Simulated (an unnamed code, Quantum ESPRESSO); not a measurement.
# Band line-up of the AlP/BeTe(110) superlattice, 5 + 5 layers, a = 5.473 Å, part 3 of 7

Wanted: the band alignment of the AlP/BeTe(110) superlattice, 5 + 5 layers, a = 5.473 Å.

Quantum ESPRESSO 7.5; plane-wave DFT, LDA, GBRV ultrasoft pseudopotentials; cross-check by the unnamed code with PAW datasets.

So far. Step 3 (Ground state of bulk AlP): The run needed 7 iterations to bring the estimated error under 1e-07 Ry.

## Step 7: SCF with pw.x of bulk BeTe

System of this step: BeTe, zinc blende at a = 5.473 Å. Symmetry: F-43m, No. 216, cubic system. Conventional cell: a = 5.473 Å, b = 5.473 Å, c = 5.473 Å, α = 90.00°, β = 90.00°, γ = 90.00°. Nearest to Be lie 4 Te at 2.37 Å. Nearest to Te lie 4 Be at 2.37 Å. Farther neighbours and most contacts between anions are not listed.

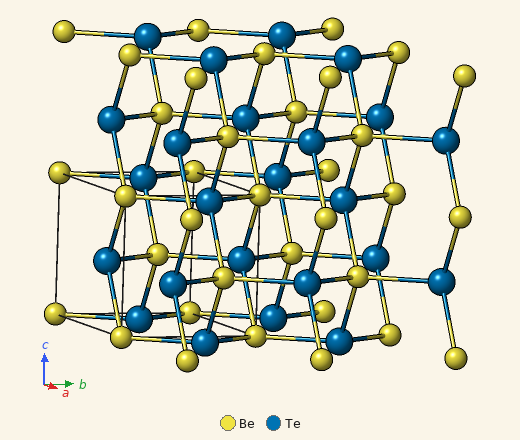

The cell of this step (beryllium yellow, tellurium blue). 2×2×2 cells are drawn. Some periodic images of atoms are drawn too.

Input file b.in:

```
&control
  prefix = 'b'
  outdir = './out'
  pseudo_dir = './pseudo'
  calculation = 'scf'
  tprnfor = .true.
/
&system
  ibrav = 0
  nat = 4
  ntyp = 2
  ecutwfc = 40
  ecutrho = 200
  occupations = 'smearing'
  smearing = 'fd'
  degauss = 0.002
/
&electrons
  conv_thr = 1e-07
  mixing_beta = 0.5
  electron_maxstep = 120
/
ATOMIC_SPECIES
  Be  9.0122  be_lda_v1.4.uspp.F.UPF
  Te  127.6000  te_lda_v1.uspp.F.UPF
CELL_PARAMETERS angstrom
  5.47300000000000 0.00000000000000 0.00000000000000
  0.00000000000000 3.86999541343397 0.00000000000000
  0.00000000000000 0.00000000000000 3.86999541343397
ATOMIC_POSITIONS crystal
  Be  0.000000000000 0.000000000000 0.000000000000
  Te  0.250000000000 0.500000000000 0.000000000000
  Be  0.500000000000 0.500000000000 0.500000000000
  Te  0.750000000000 0.000000000000 0.500000000000
K_POINTS automatic
  6 8 8 0 0 0
```

On the command line:

```bash
$ OMP_NUM_THREADS=1 mpirun -n 4 pw.x -nk 4 -in b.in > b.out
```

The program printed:

```text
[banner, memory and clock lines left out]
Program PWSCF v.7.5 starts

          URL

     Found identity + ( -0.5000 -0.5000 -0.5000) symmetry
     This is a supercell, fractional translations are disabled
     Message from routine setup:
     using ibrav=0 with symmetry is DISCOURAGED, use correct ibrav instead

     G-vector sticks info

     bravais-lattice index     =            0
     lattice parameter (alat)  =      10.3425  a.u.
     unit-cell volume          =     553.1500 (a.u.)^3
     number of atoms/cell      =            4
     number of atomic types    =            2
     number of electrons       =        20.00
     number of Kohn-Sham states=           14
     kinetic-energy cutoff     =      40.0000  Ry
     charge density cutoff     =     200.0000  Ry
     scf convergence threshold =      1.0E-07
     mixing beta               =       0.5000
     number of iterations used =            8  plain     mixing
     Exchange-correlation= SLA  PZ   NOGX NOGC
                           (   1   1   0   0   0   0   0)

     celldm(1)=  10.342471  celldm(2)=   0.000000  celldm(3)=   0.000000
     celldm(4)=   0.000000  celldm(5)=   0.000000  celldm(6)=   0.000000

     crystal axes: (cart. coord. in units of alat)
               a(1) = (   1.000000   0.000000   0.000000 )
               a(2) = (   0.000000   0.707107   0.000000 )
               a(3) = (   0.000000   0.000000   0.707107 )

     reciprocal axes: (cart. coord. in units 2 pi/alat)
               b(1) = (  1.000000  0.000000  0.000000 )
               b(2) = (  0.000000  1.414214  0.000000 )
               b(3) = (  0.000000  0.000000  1.414214 )

     PseudoPot. # 1 for Be read from file:
     ./pseudo/be_lda_v1.4.uspp.F.UPF
     Pseudo is Ultrasoft, Zval =  4.0
     Generated by new atomic code, or converted to UPF format
     Using radial grid of  769 points,  6 beta functions with:
                l(1) =   0
                l(2) =   0
                l(3) =   0
                l(4) =   1
                l(5) =   1
                l(6) =   2
     Q(r) pseudized with 10 coefficients,  rinner =    1.000   1.000   1.000
                                                       1.000   1.000

     PseudoPot. # 2 for Te read from file:
     ./pseudo/te_lda_v1.uspp.F.UPF
     Pseudo is Ultrasoft + core correction, Zval =  6.0
     Generated by new atomic code, or converted to UPF format
     Using radial grid of  891 points,  5 beta functions with:
                l(1) =   0
                l(2) =   0
                l(3) =   1
                l(4) =   1
                l(5) =   2
     Q(r) pseudized with  6 coefficients,  rinner =    1.800   1.800   1.800
                                                       1.800   1.800

     atomic species   valence    mass     pseudopotential
     Be                4.00     9.01220     Be( 1.00)
     Te                6.00   127.60000     Te( 1.00)

      8 Sym. Ops. (no inversion) found

   Cartesian axes

     site n.     atom                  positions (alat units)
         1        Be     tau(   1) = (   0.0000000   0.0000000   0.0000000  )
         2        Te     tau(   2) = (   0.2500000   0.3535534   0.0000000  )
         3        Be     tau(   3) = (   0.5000000   0.3535534   0.3535534  )
         4        Te     tau(   4) = (   0.7500000   0.0000000   0.3535534  )

     number of k points=    60  Fermi-Dirac smearing, width (Ry)=  0.0020
                       cart. coord. in units 2pi/alat
        k(    1) = (   0.0000000   0.0000000   0.0000000), wk =   0.0052083
        k(    2) = (   0.0000000   0.0000000   0.1767767), wk =   0.0208333
        k(    3) = (   0.0000000   0.0000000   0.3535534), wk =   0.0208333
        k(    4) = (   0.0000000   0.0000000   0.5303301), wk =   0.0208333
        k(    5) = (   0.0000000   0.0000000  -0.7071068), wk =   0.0104167
        k(    6) = (   0.0000000   0.1767767   0.1767767), wk =   0.0208333
        k(    7) = (   0.0000000   0.1767767   0.3535534), wk =   0.0416667
        k(    8) = (   0.0000000   0.1767767   0.5303301), wk =   0.0416667
        k(    9) = (   0.0000000   0.1767767  -0.7071068), wk =   0.0208333
        k(   10) = (   0.0000000   0.3535534   0.3535534), wk =   0.0208333
        k(   11) = (   0.0000000   0.3535534   0.5303301), wk =   0.0416667
        k(   12) = (   0.0000000   0.3535534  -0.7071068), wk =   0.0208333
        k(   13) = (   0.0000000   0.5303301   0.5303301), wk =   0.0208333
        k(   14) = (   0.0000000   0.5303301  -0.7071068), wk =   0.0208333
        k(   15) = (   0.0000000  -0.7071068  -0.7071068), wk =   0.0052083
        k(   16) = (   0.1666667   0.0000000   0.0000000), wk =   0.0104167
        k(   17) = (   0.1666667   0.0000000   0.1767767), wk =   0.0416667
        k(   18) = (   0.1666667   0.0000000   0.3535534), wk =   0.0416667
        k(   19) = (   0.1666667   0.0000000   0.5303301), wk =   0.0416667
        k(   20) = (   0.1666667   0.0000000  -0.7071068), wk =   0.0208333
        k(   21) = (   0.1666667   0.1767767   0.1767767), wk =   0.0416667
        k(   22) = (   0.1666667   0.1767767   0.3535534), wk =   0.0833333
        k(   23) = (   0.1666667   0.1767767   0.5303301), wk =   0.0833333
        k(   24) = (   0.1666667   0.1767767  -0.7071068), wk =   0.0416667
        k(   25) = (   0.1666667   0.3535534   0.3535534), wk =   0.0416667
        k(   26) = (   0.1666667   0.3535534   0.5303301), wk =   0.0833333
        k(   27) = (   0.1666667   0.3535534  -0.7071068), wk =   0.0416667
        k(   28) = (   0.1666667   0.5303301   0.5303301), wk =   0.0416667
        k(   29) = (   0.1666667   0.5303301  -0.7071068), wk =   0.0416667
        k(   30) = (   0.1666667  -0.7071068  -0.7071068), wk =   0.0104167
        k(   31) = (   0.3333333   0.0000000   0.0000000), wk =   0.0104167
        k(   32) = (   0.3333333   0.0000000   0.1767767), wk =   0.0416667
        k(   33) = (   0.3333333   0.0000000   0.3535534), wk =   0.0416667
        k(   34) = (   0.3333333   0.0000000   0.5303301), wk =   0.0416667
        k(   35) = (   0.3333333   0.0000000  -0.7071068), wk =   0.0208333
        k(   36) = (   0.3333333   0.1767767   0.1767767), wk =   0.0416667
        k(   37) = (   0.3333333   0.1767767   0.3535534), wk =   0.0833333
        k(   38) = (   0.3333333   0.1767767   0.5303301), wk =   0.0833333
        k(   39) = (   0.3333333   0.1767767  -0.7071068), wk =   0.0416667
        k(   40) = (   0.3333333   0.3535534   0.3535534), wk =   0.0416667
        k(   41) = (   0.3333333   0.3535534   0.5303301), wk =   0.0833333
[...]
-92.2910 -92.2908  -5.4008  -4.7142   1.0058   1.7901   2.1479   3.4492
     3.6119   3.9833   8.8854   9.5378  10.5985  11.9936

          k = 0.1667 0.3536-0.7071 (  2372 PWs)   bands (ev):

   -92.2910 -92.2909  -4.9746  -4.9746   1.1071   1.1071   2.8522   2.8522
     3.7601   3.7601   8.9216   8.9216  11.0741  11.0741

          k = 0.1667 0.5303 0.5303 (  2356 PWs)   bands (ev):

   -92.2909 -92.2908  -5.0416  -4.6238   0.9744   1.3812   2.0625   3.2199
     3.4624   3.4850   8.5989   8.6309   9.6183  10.7390

          k = 0.1667 0.5303-0.7071 (  2356 PWs)   bands (ev):

   -92.2909 -92.2908  -4.7311  -4.7311   0.9528   0.9528   2.6391   2.6391
     3.4498   3.4498   8.3857   8.3857   9.7861   9.7861

          k = 0.1667-0.7071-0.7071 (  2364 PWs)   bands (ev):

   -92.2910 -92.2908  -4.6173  -4.6173   0.7641   0.7642   2.9745   2.9746
     3.0381   3.0381   8.3787   8.3787   9.1664   9.1664

          k = 0.3333 0.0000 0.0000 (  2361 PWs)   bands (ev):

   -92.2909 -92.2907  -6.3486  -5.3536   1.9352   3.7205   3.7205   4.4268
     5.0272   5.0272   8.2074   9.0695   9.5182  11.4910

          k = 0.3333 0.0000 0.1768 (  2371 PWs)   bands (ev):

   -92.2910 -92.2908  -6.2482  -5.2931   1.7090   3.4524   3.4923   3.8221
     5.0698   5.3313   8.6544   9.5598  10.1479  10.7585

          k = 0.3333 0.0000 0.3536 (  2371 PWs)   bands (ev):

   -92.2910 -92.2908  -5.9668  -5.1548   0.9956   2.1319   3.4264   4.1080
     5.1507   5.3537   9.1833   9.7330  10.5753  10.9977

          k = 0.3333 0.0000 0.5303 (  2352 PWs)   bands (ev):

   -92.2909 -92.2907  -5.5747  -5.0749   0.3622   0.9836   3.8273   4.5134
     5.0106   5.1380   9.5685   9.6692  10.7317  10.8262

          k = 0.3333 0.0000-0.7071 (  2366 PWs)   bands (ev):

   -92.2910 -92.2909  -5.2185  -5.2185   0.3298   0.3298   4.4228   4.4228
     4.9101   4.9102   9.8140   9.8141  10.7558  10.7564

          k = 0.3333 0.1768 0.1768 (  2368 PWs)   bands (ev):

   -92.2909 -92.2908  -6.1489  -5.2324   1.6181   3.1167   3.2322   3.8498
     4.3556   5.6680   9.3553  10.0939  10.5045  10.5881

          k = 0.3333 0.1768 0.3536 (  2369 PWs)   bands (ev):

   -92.2910 -92.2908  -5.8710  -5.0927   1.0847   2.1649   2.9468   4.0639
     4.2395   5.4485  10.0916  10.1886  10.6998  11.1586

          k = 0.3333 0.1768 0.5303 (  2355 PWs)   bands (ev):

   -92.2909 -92.2908  -5.4860  -5.0076   0.4819   1.0710   3.3518   4.3428
     4.3878   4.8389   9.8688  10.1089  10.7314  10.7432

          k = 0.3333 0.1768-0.7071 (  2362 PWs)   bands (ev):

   -92.2910 -92.2908  -5.1407  -5.1406   0.4401   0.4401   4.0106   4.0106
     4.5198   4.5198   9.7117   9.7117  11.0597  11.0598

          k = 0.3333 0.3536 0.3536 (  2366 PWs)   bands (ev):

   -92.2910 -92.2908  -5.6051  -4.9463   1.1920   2.0053   2.1548   3.3119
     4.1293   4.9458   9.9272  10.3644  10.8622  11.9032

          k = 0.3333 0.3536 0.5303 (  2359 PWs)   bands (ev):

   -92.2910 -92.2908  -5.2441  -4.8408   0.8227   1.2690   2.3093   3.2242
     4.1476   4.2343   9.2414   9.8573  11.3407  12.0017

          k = 0.3333 0.3536-0.7071 (  2354 PWs)   bands (ev):

   -92.2909 -92.2908  -4.9363  -4.9363   0.7412   0.7412   2.9209   2.9209
     4.0195   4.0195   9.2577   9.2577  12.2118  12.2120

          k = 0.3333 0.5303 0.5303 (  2358 PWs)   bands (ev):

   -92.2910 -92.2908  -4.9322  -4.6865   1.1523   1.2592   1.7022   2.5994
     3.4721   3.7749   8.9679   9.9793  10.7989  12.2163

          k = 0.3333 0.5303-0.7071 (  2362 PWs)   bands (ev):

   -92.2910 -92.2908  -4.7019  -4.7019   1.0427   1.0428   2.2245   2.2245
     3.3101   3.3101   9.3689   9.3689  11.2584  11.2584

          k = 0.3333-0.7071-0.7071 (  2364 PWs)   bands (ev):

   -92.2910 -92.2909  -4.5932  -4.5932   1.0427   1.0427   2.4058   2.4058
     2.6909   2.6909   9.7977   9.7977  10.4203  10.4203

          k =-0.5000 0.0000 0.0000 (  2396 PWs)   bands (ev):

   -92.2911 -92.2909  -5.8996  -5.8996   3.1317   3.1317   4.2901   4.2901
     4.2902   4.2902   8.6076   8.6076  10.5868  10.5868

          k =-0.5000 0.0000 0.1768 (  2378 PWs)   bands (ev):

   -92.2910 -92.2908  -5.8142  -5.8142   2.5460   2.5461   4.3543   4.3543
     4.3706   4.3706   9.0935   9.0935  11.0958  11.0958

          k =-0.5000 0.0000 0.3536 (  2386 PWs)   bands (ev):

   -92.2911 -92.2909  -5.5874  -5.5873   1.4184   1.4184   4.5601   4.5601
     4.5817   4.5817   9.6754   9.6755  11.0640  11.0640

          k =-0.5000 0.0000 0.5303 (  2364 PWs)   bands (ev):

   -92.2910 -92.2908  -5.3209  -5.3208   0.4771   0.4772   4.8135   4.8135
     4.8237   4.8237   9.7003   9.7004  10.6089  10.6092

          k =-0.5000 0.0000-0.7071 (  2340 PWs)   bands (ev):

   -92.2909 -92.2907  -5.1942  -5.1942   0.1104   0.1104   4.9360   4.9360
     4.9360   4.9360   9.4736   9.4736  10.6968  10.6969

          k =-0.5000 0.1768 0.1768 (  2376 PWs)   bands (ev):

   -92.2910 -92.2908  -5.7297  -5.7297   2.3453   2.3453   3.6573   3.6574
     4.8117   4.8117   9.7132   9.7132  11.3956  11.3986

          k =-0.5000 0.1768 0.3536 (  2350 PWs)   bands (ev):

   -92.2909 -92.2907  -5.5052  -5.5052   1.4823   1.4824   3.5696   3.5696
     4.9614   4.9614  10.3189  10.3190  10.7379  10.7379

          k =-0.5000 0.1768 0.5303 (  2358 PWs)   bands (ev):

   -92.2909 -92.2908  -5.2422  -5.2422   0.5892   0.5893   3.9201   3.9202
     4.8850   4.8850   9.9516   9.9517  11.0433  11.0434

          k =-0.5000 0.1768-0.7071 (  2376 PWs)   bands (ev):

   -92.2911 -92.2909  -5.1175  -5.1175   0.2318   0.2318   4.2238   4.2239
     4.6973   4.6973   9.9503   9.9503  10.5488  10.5488

          k =-0.5000 0.3536 0.3536 (  2342 PWs)   bands (ev):

   -92.2908 -92.2907  -5.2879  -5.2879   1.4598   1.4598   2.6549   2.6549
     4.8363   4.8363   9.9096   9.9096  11.8859  11.8859

          k =-0.5000 0.3536 0.5303 (  2340 PWs)   bands (ev):

   -92.2908 -92.2907  -5.0354  -5.0354   0.8972   0.8972   2.7206   2.7206
     4.3894   4.3894   9.8967   9.8967  11.4656  11.4657

          k =-0.5000 0.3536-0.7071 (  2352 PWs)   bands (ev):

   -92.2909 -92.2908  -4.9166  -4.9166   0.5828   0.5828   2.9984   2.9984
     4.0387   4.0387  10.2908  10.2908  10.7113  10.7113

          k =-0.5000 0.5303 0.5303 (  2368 PWs)   bands (ev):

   -92.2910 -92.2909  -4.7976  -4.7976   1.1756   1.1756   1.9944   1.9944
     3.6473   3.6473  10.2165  10.2165  11.8104  11.8105

          k =-0.5000 0.5303-0.7071 (  2364 PWs)   bands (ev):

   -92.2910 -92.2909  -4.6871  -4.6871   1.0798   1.0799   2.1017   2.1017
     3.1692   3.1692  10.7620  10.7620  11.2644  11.2644

          k =-0.5000-0.7071-0.7071 (  2352 PWs)   bands (ev):

   -92.2909 -92.2908  -4.5810  -4.5810   1.2937   1.2938   2.0284   2.0284
     2.5408   2.5408  11.4399  11.4414  12.0385  12.0397

     the Fermi energy is     6.7434 ev

!    total energy              =    -109.17279835 Ry
     estimated scf accuracy    <       0.00000001 Ry
     smearing contrib. (-TS)   =      -0.00000000 Ry
     internal energy E=F+TS    =    -109.17279835 Ry

     The total energy is F=E-TS. E is the sum of the following terms:
     one-electron contribution =     -31.75288114 Ry
     hartree contribution      =      14.76353078 Ry
     xc contribution           =     -38.63613761 Ry
     ewald contribution        =     -53.54731038 Ry

     convergence has been achieved in   7 iterations

     Forces acting on atoms (cartesian axes, Ry/au):

     atom    1 type  1   force =     0.00000000    0.00000000    0.00000000
     atom    2 type  2   force =    -0.00000645    0.00000000    0.00000000
     atom    3 type  1   force =     0.00000000    0.00000000    0.00000000
     atom    4 type  2   force =     0.00000645    0.00000000    0.00000000

     Total force =     0.000009     Total SCF correction =     0.000059
     SCF correction compared to forces is large: reduce conv_thr to get better values

     XML data file, charge density, pseudopotentials, collected wavefunctions

```

Numbers from this step:

```
free energy  : -1485.3716 eV
Fermi energy : 6.743 eV
```

(Continued in part 4 of 7.)

[Logs are printed without paths, hosts, clocks, repeated set-up lines and the standing remarks that a program may print on its own settings, such as how far it seeks lower states.]

[Hosts, paths, dates, database ids (printed as entryN), source tags and the programs' standing remarks are cut or masked in the printed files.]

[Maps of the electrostatic potential energy from the unnamed code leave out the sawtooth potential of an applied field or a dipole correction, so their vacuum need not be flat; planar profiles and work functions include it.]
